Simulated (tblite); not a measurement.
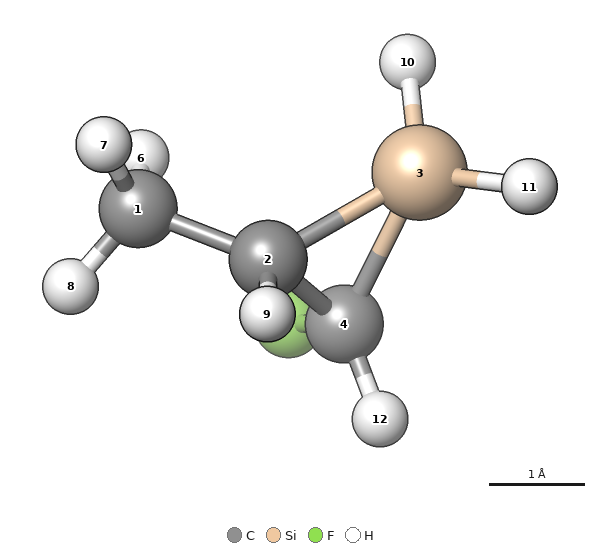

The structure as given in the input (ball-and-stick view, seen at a tilt; atoms are numbered from 1 in the order of the input). Bond lengths as drawn: C–C 1.51 to 1.53 Å, C–F 1.37 Å, C–H 1.09 Å, C–Si 1.90 Å and H–Si 1.45 Å.

# Molecular dynamics, with input and output: C3H7FSi (part 1 of 2)

The run: molecular dynamics of C3H7FSi. Method and program: GFN2-xTB Langevin dynamics, gas phase (tblite 0.8.0).

## Input file
```
{"job": {"kind": "md", "xc": "GFN2-xTB", "basis": "xTB", "temperature": 600, "steps": 2000, "every": 50}, "charge": 0, "multiplicity": 1}
C      1.387850     0.023433     0.656679
C      0.360135     0.214925    -0.434193
Si    -1.393827     0.837315    -0.076501
C     -0.720470    -0.863272    -0.582357
F     -0.685386    -1.873404     0.349546
H      0.909877    -0.288175     1.582178
H      1.933750     0.947557     0.838125
H      2.102613    -0.749361     0.372897
H      0.813229     0.486628    -1.383293
H     -1.777914     0.972858     1.312828
H     -2.077223     1.603819    -1.099864
H     -0.851435    -1.313008    -1.562072
```

The first line tells a small driver script what to run in tblite; the rest is the geometry in Å.

Launched with:
```bash
OMP_NUM_THREADS=1 python <driver script> task.json out
```

## Log
```
t/fs     T/K      E/eV
    0.0   523.0   -446.07825
   25.0   309.8   -445.20310
   50.0   536.7   -445.15828
   75.0   751.1   -445.42360
  100.0   812.4   -445.20819
  125.0   888.5   -444.93983
  150.0   620.7   -444.30695
  175.0   868.3   -445.36895
  200.0   918.5   -445.45357
  225.0   327.0   -444.48354
  250.0   500.9   -444.71127
  275.0   854.0   -445.12661
  300.0   549.8   -444.48448
  325.0   801.4   -444.82333
  350.0  1073.6   -445.13188
  375.0   607.2   -444.14299
  400.0   994.0   -444.92087
  425.0  1007.5   -445.13156
  450.0  1089.9   -444.92850
  475.0   675.6   -444.21371
  500.0   842.0   -444.81523
  525.0  1000.1   -444.66380
  550.0  1375.1   -444.79925
  575.0   947.9   -444.24741
  600.0   792.7   -444.42320
  625.0  1021.5   -444.89754
  650.0  1049.1   -444.86750
  675.0   821.6   -444.81088
  700.0   843.4   -445.15290
  725.0   543.9   -444.75957
  750.0   944.7   -445.44091
  775.0   499.1   -444.83815
  800.0   608.8   -445.28090
  825.0   697.2   -445.09920
  850.0   733.7   -444.81823
  875.0   633.5   -444.87029
  900.0   571.5   -444.75412
  925.0   547.4   -444.58591
  950.0   643.5   -445.06442
  975.0   600.7   -445.28595
 1000.0   618.1   -445.21731
```

## Trajectory as extended XYZ (Å, eV, eV/Å), 38 of the 41 frames kept, from step=0 to step=40
```
12
Properties=species:S:1:pos:R:3:forces:R:3 step=0 time_fs=0.0 energy=-446.07825 temperature=523.0
C     1.3878    0.0234    0.6567    0.0004  -0.0041   0.0016
C     0.3601    0.2149   -0.4342   -0.0009  -0.0017   0.0022
Si   -1.3938    0.8373   -0.0765   -0.0021   0.0025   0.0018
C    -0.7205   -0.8633   -0.5824    0.0076   0.0024   0.0003
F    -0.6854   -1.8734    0.3495    0.0003  -0.0024  -0.0035
H     0.9099   -0.2882    1.5822    0.0011   0.0077   0.0025
H     1.9338    0.9476    0.8381   -0.0039  -0.0076   0.0004
H     2.1026   -0.7494    0.3729    0.0013   0.0023  -0.0038
H     0.8132    0.4866   -1.3833    0.0006  -0.0014   0.0009
H    -1.7779    0.9729    1.3128    0.0007   0.0042   0.0005
H    -2.0772    1.6038   -1.0999   -0.0028  -0.0043  -0.0017
H    -0.8514   -1.3130   -1.5621   -0.0024   0.0025  -0.0012
12
Properties=species:S:1:pos:R:3:forces:R:3 step=1 time_fs=25.0 energy=-445.20310 temperature=309.8
C     1.3470    0.0276    0.6302   -0.8360  -4.2351   0.0959
C     0.3099    0.1259   -0.4376    0.4878   0.8632  -3.3787
Si   -1.3653    0.9671   -0.1127    0.1466  -1.6276   0.1492
C    -0.8305   -0.8894   -0.4630    0.3486  -0.4329  -0.7776
F    -0.5635   -1.9418    0.3632   -0.3144  -0.3974   1.2745
H     0.8523   -0.5284    1.4627    0.1994   1.3242   0.2198
H     1.8032    0.9370    0.8533    0.7857   0.8845   0.4742
H     2.0251   -0.8509    0.3556    0.0405   1.6132  -0.1252
H     0.8225    0.2729   -1.5070   -1.0245  -0.0601   1.9655
H    -1.7404    1.2782    1.2556    0.0433   0.0986  -0.1450
H    -2.2435    1.0786   -1.2502   -0.1322   0.5674  -0.1377
H    -1.0926   -1.4771   -1.3955    0.2552   1.4020   0.3852
12
Properties=species:S:1:pos:R:3:forces:R:3 step=2 time_fs=50.0 energy=-445.15828 temperature=536.7
C     1.2450   -0.2130    0.5907    2.0986   0.9457  -0.6411
C     0.3363    0.2108   -0.5338    0.6983  -1.7120  -1.2638
Si   -1.3560    0.9272   -0.1608    0.4854   1.1326   0.6180
C    -0.8282   -0.8385   -0.4095    0.8509   0.0193  -0.4110
F    -0.5700   -1.8297    0.4982   -0.8190  -0.2592   0.3862
H     0.6891   -0.6147    1.4048   -0.1007   1.0868   1.2112
H     2.0126    0.6268    0.7714   -1.1140  -1.4982   0.3208
H     1.7507   -1.1494    0.2927    0.4788   0.6135  -0.3075
H     0.9407    0.2019   -1.5254   -1.3246   0.2177   1.4055
H    -1.2551    1.5684    1.1370   -0.3568  -0.1188   0.1303
H    -1.8422    1.7247   -1.2574   -0.3986  -0.1067  -0.1886
H    -1.1221   -1.3686   -1.2706   -0.4982  -0.3208  -1.2600
12
Properties=species:S:1:pos:R:3:forces:R:3 step=3 time_fs=75.0 energy=-445.42360 temperature=751.1
C     1.5141   -0.2954    0.5127   -1.1061   2.0483   1.1100
C     0.4498    0.0645   -0.4996   -2.5384  -0.3280   2.8352
Si   -1.3561    0.9301   -0.1636    1.8247  -0.8373  -1.8406
C    -0.7472   -0.8705   -0.5145   -0.3359   1.2378   1.0005
F    -0.8939   -1.6493    0.6069    0.2217  -0.3187   0.2121
H     1.0507   -0.3020    1.5474    0.5129   0.1999  -0.9911
H     2.2319    0.5568    0.4581    0.0906  -1.2726   0.2801
H     1.8377   -1.3001    0.3742    0.8495  -0.3290  -0.3962
H     0.7351    0.3005   -1.4447    1.1773   0.3682  -2.4253
H    -1.5258    1.2686    1.2087   -0.3097   0.1209   0.3338
H    -1.7251    1.5595   -1.4866    0.0435  -0.1885   1.0501
H    -0.8860   -1.4880   -1.3485   -0.4301  -0.7011  -1.1687
12
Properties=species:S:1:pos:R:3:forces:R:3 step=4 time_fs=100.0 energy=-445.20819 temperature=812.4
C     1.5811   -0.2057    0.5031   -3.4522  -2.5318   1.1185
C     0.4247   -0.0352   -0.4761   -0.6432  -0.1874  -0.5075
Si   -1.1696    0.8717   -0.2117   -2.4102   2.1476   0.8665
C    -0.8717   -0.9256   -0.5679    0.1225  -1.1337   0.3000
F    -1.0892   -1.5176    0.7039    0.0665  -0.5710  -1.0643
H     1.2279    0.0311    1.5415    0.2541  -0.2810  -0.8055
H     2.3099    0.4561    0.2602    2.3431   1.2656  -0.7146
H     1.7839   -1.3016    0.4792    0.6823   0.9430   0.1192
H     0.6691    0.1379   -1.5098    0.8496  -0.0417  -0.3291
H    -1.8493    1.0997    1.1630    0.8161  -0.2427  -1.1496
H    -1.8404    1.7507   -1.2213    0.5526  -0.4036   0.3518
H    -1.1477   -1.6335   -1.4544    0.8188   1.0366   1.8146
12
Properties=species:S:1:pos:R:3:forces:R:3 step=5 time_fs=125.0 energy=-444.93983 temperature=888.5
C     1.5555   -0.2696    0.3723   -0.1856  -1.3769   1.2953
C     0.4032   -0.1936   -0.6081    0.4775   1.3720  -0.4279
Si   -1.1547    0.9521   -0.2514    1.3294   1.0590   1.4838
C    -0.8332   -0.9144   -0.3764   -3.4811  -1.0118  -0.6657
F    -1.1793   -1.5335    0.8107    0.6440  -0.2059  -0.6062
H     1.2732   -0.0366    1.4355   -0.7278  -0.4851  -0.8464
H     2.2798    0.5293    0.2765    0.5456  -0.5187  -0.9955
H     1.9358   -1.3678    0.4542   -0.0067   1.9750  -0.4840
H     0.5023   -0.2018   -1.7249    1.0141  -0.1169   1.1253
H    -0.8850    1.5233    1.1468   -0.4118  -0.6332  -0.9922
H    -1.2821    2.0609   -1.1605   -0.2672  -0.2264  -0.3929
H    -1.3845   -1.4075   -1.2666    1.0696   0.1689   1.5064
12
Properties=species:S:1:pos:R:3:forces:R:3 step=6 time_fs=150.0 energy=-444.30695 temperature=620.7
C     1.5036   -0.3458    0.2803    3.3203  -0.4374  -2.9184
C     0.3290   -0.1474   -0.7099    0.7801  -2.2591   2.1321
Si   -0.9552    1.0531   -0.2875   -1.6133  -0.1770  -0.0833
C    -1.1701   -0.8532   -0.2409    2.5200  -0.6906   0.4821
F    -1.1794   -1.6266    0.9528    0.4105   1.0455  -0.5002
H     1.6104   -0.3641    1.3402   -1.5742   0.0468   0.5969
H     2.2531    0.5129    0.0128   -0.8328  -1.3834   0.1699
H     2.0694   -1.3597   -0.0367   -1.0880   2.0210   0.5238
H     0.6467   -0.5152   -1.7041   -0.4025   0.6091   0.6660
H    -1.0666    1.8475    0.8970    0.1408   0.1605   0.2936
H    -1.9268    1.1471   -1.3227   -0.4539   0.9214  -0.7844
H    -1.1409   -1.6365   -0.9766   -1.2070   0.1432  -0.5782
12
Properties=species:S:1:pos:R:3:forces:R:3 step=8 time_fs=200.0 energy=-445.45357 temperature=918.5
C     1.3960   -0.5685   -0.0086    2.2507  -0.1625   0.5592
C     0.1775   -0.3776   -0.7689   -1.0689  -0.2081  -2.9740
Si   -0.8565    1.0872   -0.2847   -0.5375  -0.7541   0.8413
C    -1.1164   -0.8583   -0.1431   -1.3042   0.8084  -0.1678
F    -1.1527   -1.3920    1.1342    0.5711   0.1812  -0.4587
H     1.3199   -0.0217    0.9327    0.2426  -0.0730  -0.0085
H     2.2992   -0.2326   -0.5455   -0.4015   0.2136   0.1292
H     1.6272   -1.5867    0.2598   -0.2436  -0.6587   0.0150
H     0.1819   -0.4752   -1.9402    0.2776  -0.5688   2.1743
H    -0.3790    1.4056    1.0285   -0.1023   0.5922   0.3664
H    -1.4660    1.9280   -1.2420   -0.4194   0.3922  -0.4287
H    -1.9121   -1.3846   -0.6988    0.7353   0.2377  -0.0478
12
Properties=species:S:1:pos:R:3:forces:R:3 step=9 time_fs=225.0 energy=-444.48354 temperature=327.0
C     1.5616   -0.6906   -0.2259   -0.5065  -0.5790  -1.6410
C     0.1100   -0.4970   -0.8571    0.5511  -0.6574  -1.3132
Si   -0.8659    1.0563   -0.1738    0.2557   0.8478  -2.2967
C    -1.2893   -0.6868   -0.0755    1.0241  -3.7589  -0.7949
F    -1.0878   -1.2426    1.1587   -0.4822  -0.8277   0.5129
H     1.5538   -0.1609    0.6973    0.5412   0.1446   0.5554
H     2.5329   -0.5225   -0.8536   -2.1706   0.8280   0.6086
H     1.6916   -1.7489   -0.1078   -0.2733  -0.7062   0.8242
H     0.0773   -1.1817   -1.8355   -0.0313   2.1333   1.5914
H    -0.2625    1.9296    0.7444    0.5578   0.4135   0.8828
H    -1.9851    1.5998   -0.8700   -0.4042   0.7301  -0.5920
H    -1.9718   -1.3718   -0.7570    0.9381   1.4320   1.6626
12
Properties=species:S:1:pos:R:3:forces:R:3 step=10 time_fs=250.0 energy=-444.71127 temperature=500.9
C     1.4027   -0.7860   -0.4388    2.2378   0.1143  -0.9749
C     0.0651   -0.2732   -0.7899    3.0853  -1.3155  -3.8373
Si   -0.8759    1.0857   -0.1847   -1.9787   4.8238   2.0112
C    -1.0745   -0.8034   -0.0477   -2.9288  -0.2450   1.5409
F    -1.0681   -1.3451    1.3026    0.5625   0.5242  -2.3192
H     1.6700   -0.3566    0.5127    0.4289  -0.2216   0.3131
H     2.2511   -0.6326   -1.1735   -0.9886   0.8758   0.5538
H     1.4612   -1.8510   -0.4301   -0.5969  -0.9834   0.6489
H    -0.1299   -0.1212   -1.9286    0.3026  -1.5829   1.3816
H    -0.3140    1.9407    0.9718   -0.6726  -0.8709  -0.9226
H    -1.6459    1.8493   -1.2818    0.5618  -0.6430   1.0216
H    -1.8558   -1.2567   -0.6538   -0.0134  -0.4757   0.5829
12
Properties=species:S:1:pos:R:3:forces:R:3 step=11 time_fs=275.0 energy=-445.12661 temperature=854.0
C     1.5518   -0.8365   -0.5036   -1.9923  -1.5031   0.4743
C     0.0529   -0.3644   -0.8164    0.7789   0.2507   0.4732
Si   -0.9880    1.1473   -0.0877    1.9386   1.5579   0.8373
C    -1.2014   -0.6770   -0.0162    0.5228  -1.9011   1.3531
F    -0.9172   -1.4191    1.1744   -0.6481   0.9176  -1.0741
H     1.7889   -0.7580    0.5701   -0.3076  -0.0013  -0.5867
H     2.1039   -0.1722   -1.0653    1.4348   1.5738  -0.8428
H     1.9415   -1.8673   -0.8680   -1.4826   1.2622   0.5982
H    -0.1978   -0.3979   -1.8621    0.3094  -0.3891  -0.4587
H    -0.4360    1.5973    1.2781   -0.5175  -0.1473  -1.2348
H    -1.5222    2.1211   -1.1042    0.1295  -0.7494   0.7359
H    -2.0736   -1.0773   -0.4880   -0.1660  -0.8709  -0.2750
12
Properties=species:S:1:pos:R:3:forces:R:3 step=12 time_fs=300.0 energy=-444.48448 temperature=549.8
C     1.3688   -0.6689   -0.4948    2.0514  -1.9167  -1.8755
C    -0.0624   -0.1740   -0.8406    4.6560  -4.5042   0.6105
Si   -0.8508    1.1255   -0.0049   -4.5189   1.0964  -1.8746
C    -1.2018   -0.8535   -0.1029    0.5316   1.5347   1.1738
F    -0.9120   -1.4663    1.1178    0.2906   0.1899  -0.2100
H     1.5914   -1.1145    0.5155   -0.7086   1.0439  -0.9251
H     2.1312    0.0823   -0.8033   -0.5681  -0.1711   0.7832
H     1.7593   -1.5869   -1.2337   -1.4720   1.8189   1.5370
H    -0.2092   -0.3637   -1.8314   -0.3499   0.0414  -2.6726
H    -0.4734    1.4881    1.2069    1.2755   1.2617   4.0305
H    -1.8693    1.8518   -0.7523    0.1053   0.1347   0.0103
H    -1.6429   -1.5972   -0.6935   -1.2929  -0.5295  -0.5875
12
Properties=species:S:1:pos:R:3:forces:R:3 step=13 time_fs=325.0 energy=-444.82333 temperature=801.4
C     1.4213   -0.6393   -0.5368    0.7463  -2.5651  -0.5785
C    -0.0185   -0.2813   -0.9809    0.8335   0.1718   1.5151
Si   -0.9906    1.0799    0.1105    4.2958  -1.1547   1.7649
C    -1.1609   -0.7389   -0.0718   -1.2879  -0.7480  -1.2007
F    -0.8220   -1.4450    1.0201    0.2220  -0.8328   0.5335
H     1.5028   -0.9443    0.5169   -0.1848   1.1295  -0.1701
H     2.1264    0.1069   -0.8928   -0.1550   0.2228   0.5817
H     1.9478   -1.6561   -0.9597   -1.7908   1.8332   0.0157
H    -0.0644   -0.3423   -2.0461   -0.6706  -0.1486  -0.3423
H     0.1625    1.1239    1.2522   -1.6088   0.4918  -1.1074
H    -1.7247    2.0279   -0.5292   -1.3863   1.7516  -1.0141
H    -2.1274   -1.1262   -0.4790    0.9866  -0.1515   0.0021
12
Properties=species:S:1:pos:R:3:forces:R:3 step=14 time_fs=350.0 energy=-445.13188 temperature=1073.6
C     1.3667   -0.5984   -0.6130    0.2791  -0.3529  -0.9986
C    -0.0170   -0.1396   -0.8121   -1.1728   0.4721  -2.4800
Si   -0.9852    1.0695    0.1857   -1.2497   0.6828   0.3194
C    -1.2440   -0.8772   -0.1662    0.2173   0.5104  -0.1440
F    -0.6878   -1.5148    0.9318   -0.5378  -0.6215   0.1535
H     1.6113   -0.6858    0.3802    0.6112   0.3754   2.5351
H     2.0464    0.0316   -1.1390    0.5235   0.7475  -0.1345
H     1.5840   -1.5763   -0.9610   -0.2981  -1.2332  -0.9029
H    -0.1351    0.2028   -1.8855   -0.2147  -0.9867   0.7483
H    -0.4496    1.8663    1.3038   -0.1122  -0.5817   0.0238
H    -1.9331    1.9874   -0.5215    0.3356  -0.5558   0.1374
H    -2.0222   -1.6109   -0.6684    1.6185   1.5436   0.7426
12
Properties=species:S:1:pos:R:3:forces:R:3 step=15 time_fs=375.0 energy=-444.14299 temperature=607.2
C     1.3394   -0.5921   -0.8440    1.7484   1.4624   1.5292
C     0.0018   -0.0453   -0.9423   -2.6736  -0.1418  -1.2169
Si   -1.0471    1.0724    0.2730   -2.0595   0.8771   1.1979
C    -1.0104   -0.7326   -0.0504   -3.5182  -2.7019  -0.9443
F    -0.6388   -1.5920    0.9366    0.8567  -0.1933   0.3669
H     1.5281   -0.6820    0.2147    0.7090   0.2833   0.6091
H     2.1873   -0.1043   -1.3341   -0.4064   0.2839   0.0333
H     1.3100   -1.5703   -1.1335   -0.0050  -2.6889  -1.2984
H    -0.4293   -0.1820   -1.9767    0.4729   0.9723   0.7813
H    -1.2227    0.9689    1.9558    0.7061   0.6240  -1.9575
H    -2.4848    1.5425   -0.3372    1.8012  -0.1736   0.5406
H    -1.9933   -1.3263   -0.5009    2.3683   1.3965   0.3588
12
Properties=species:S:1:pos:R:3:forces:R:3 step=16 time_fs=400.0 energy=-444.92087 temperature=994.0
C     1.2886   -0.5664   -0.9240    3.6855  -0.0030   1.1407
C    -0.1064   -0.1098   -0.8888   -1.8231   0.4266   0.4962
Si   -1.0995    1.0794    0.3161    3.5404  -2.4046   0.6839
C    -1.1967   -0.8381   -0.0261    0.9914  -1.3175  -0.4494
F    -0.4493   -1.5948    0.9284   -1.2453   0.4159  -0.3875
H     1.8043   -0.7724    0.1091   -1.2617   0.1155  -1.6686
H     1.9634    0.2343   -1.3603   -0.8243  -0.4707   0.3965
H     1.5037   -1.4308   -1.6024   -0.6090   0.3550   0.7854
H    -0.3552   -0.0617   -1.9240   -0.8886   0.3051  -0.7210
H    -0.1410    1.7902    1.2952   -0.7782  -0.9259  -0.3598
H    -1.8904    2.0752   -0.1507   -2.0475   1.7138  -1.1466
H    -1.9372   -1.6164   -0.5591    1.2605   1.7897   1.2302
12
Properties=species:S:1:pos:R:3:forces:R:3 step=17 time_fs=425.0 energy=-445.13156 temperature=1007.5
C     1.2359   -0.3941   -0.8932    3.1457  -1.5427  -0.8971
C    -0.1928   -0.0940   -1.0679    0.4350   0.1264   3.1937
Si   -1.0561    0.9551    0.3354    0.6776   2.2234   0.2015
C    -1.0866   -0.8240   -0.0553   -1.3819  -1.5455  -0.5223
F    -0.4741   -1.5267    0.9893   -0.2867  -0.2084  -1.1368
H     1.5474   -0.5665    0.1255   -0.3328   0.3197   0.5448
H     1.9509    0.3431   -1.2991   -0.6411   0.2122   0.0942
H     1.6795   -1.3663   -1.3673   -1.4030   1.0769   0.1881
H    -0.4852    0.0557   -2.0421   -0.9258  -0.1812  -1.7635
H    -0.0398    0.9958    1.5471   -1.2505   0.3864  -1.1928
H    -2.1581    1.8706   -0.2594    1.0106  -0.7851   0.7801
H    -1.9939   -1.3382   -0.4558    0.9528  -0.0822   0.5101
12
Properties=species:S:1:pos:R:3:forces:R:3 step=18 time_fs=450.0 energy=-444.92850 temperature=1089.9
C     1.2159   -0.3888   -0.8110    1.4492  -1.6876  -1.2580
C    -0.2487   -0.1766   -0.9542    1.4456   1.2570  -1.6138
Si   -1.0109    1.0342    0.2297   -2.6552   1.0171   1.5115
C    -1.0760   -0.9272   -0.0234    0.5028   3.2230   1.5687
F    -0.4451   -1.5152    0.9777    1.1979  -1.5821   1.6037
H     1.5800   -0.3273    0.2054   -0.0407   0.2078   0.0264
H     1.8957    0.0798   -1.5165   -0.2897   1.3120   0.2220
H     1.4342   -1.4096   -1.1754   -0.3236  -0.4495   0.6539
H    -0.6225   -0.2019   -1.9784    0.2014   0.0671   0.0619
H    -0.5060    1.6410    1.5945   -0.2717  -0.8591  -1.5881
H    -2.5339    1.4721   -0.0069    1.7233  -0.2721   0.0310
H    -1.7812   -1.5052   -0.4212   -2.9394  -2.2335  -1.2191
12
Properties=species:S:1:pos:R:3:forces:R:3 step=19 time_fs=475.0 energy=-444.21371 temperature=675.6
C     1.3655   -0.4316   -0.7822   -3.2193  -0.7169   3.1330
C    -0.2342   -0.2127   -0.9562    0.6322  -0.9661   0.8527
Si   -1.1555    1.0914    0.1066    1.5766  -2.8084   0.4346
C    -1.1693   -0.8033    0.2148    2.7335  -0.9435  -0.5437
F    -0.3296   -1.6748    1.0590   -1.8927   1.5514  -0.7167
H     1.7110   -0.1534    0.2877   -0.8560  -0.5911  -1.6550
H     1.9011    0.1114   -1.4248    1.4873   3.0053  -2.4242
H     1.7389   -1.3947   -1.0435   -0.5210  -1.3442   0.4502
H    -0.6876   -0.4938   -1.9330    0.9164   0.2006   0.5921
H    -0.2899    2.1123    0.4207    1.7646   1.2385   1.6653
H    -1.8321    1.8323   -0.7897   -2.9391   1.3675  -2.1815
H    -2.0460   -1.3564   -0.1304    0.3176   0.0069   0.3932
```

The tblite run behind this (12 atoms in its input) took 27 s (wall time) on one thread (processor not recorded).
